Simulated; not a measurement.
```
CELL_PARAMETERS angstrom
4.04418 0.00000 0.00000
-2.02209 3.50236 0.00000
0.00000 0.00000 2.90127
ATOMIC_POSITIONS crystal
B 0.33333 0.66667 0.00000
B 0.66667 0.33333 0.00000
B 0.50000 0.00000 0.50000
B 0.50000 0.50000 0.50000
B 0.00000 0.50000 0.50000
N 0.00000 0.00000 0.00000
```

Space group P6/mmm; a structure generated by program, which may or may not match a known phase; spin-polarised.

These are results of DFT PBE, scalar-relativistic, plane waves, PAW, not measurements.

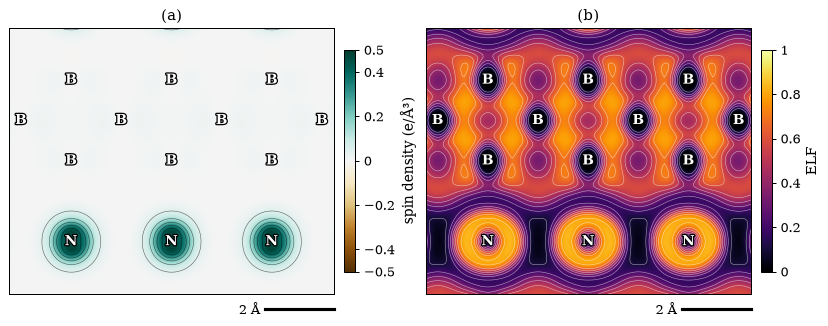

B₅N. (a) magnetisation density (up minus down); (b) ELF on the (110) plane of the conventional cell.

The density is the valence pseudo-density of a PAW calculation; it isn't the true density close to the nuclei.

**Interpret the plot.**

- The section cuts through B and N sites.
- B–B (1.86 Å): the ELF peaks at about 0.80 between the atoms.
- B–N (2.33 Å): the ELF peaks at about 0.80 in the valence shell of N, 0.6 Å from its nucleus, and drops to about 0.15 between the two atoms.
- The largest spin moments sit on N: +0.5 μB in one cell of 6 atoms: parallel main moments, as they must be, since the calculation's own cell holds one magnetic site. The cell of the calculation (6 atoms) carries 0.6 μB of net spin moment.

Cost: the PBE cell relaxation behind this (6 atoms in its input) needed 78 s of wall time on one thread of Arm Neoverse V1, with a peak memory of 0.44 GiB. The command was `dft run input.yaml --threads 1 --pin off --max-ram 2560MiB --backend cpu --events-out ev --progress --plain --runs-dir out`. The host was shared, so the time is rough. The program was a development build.
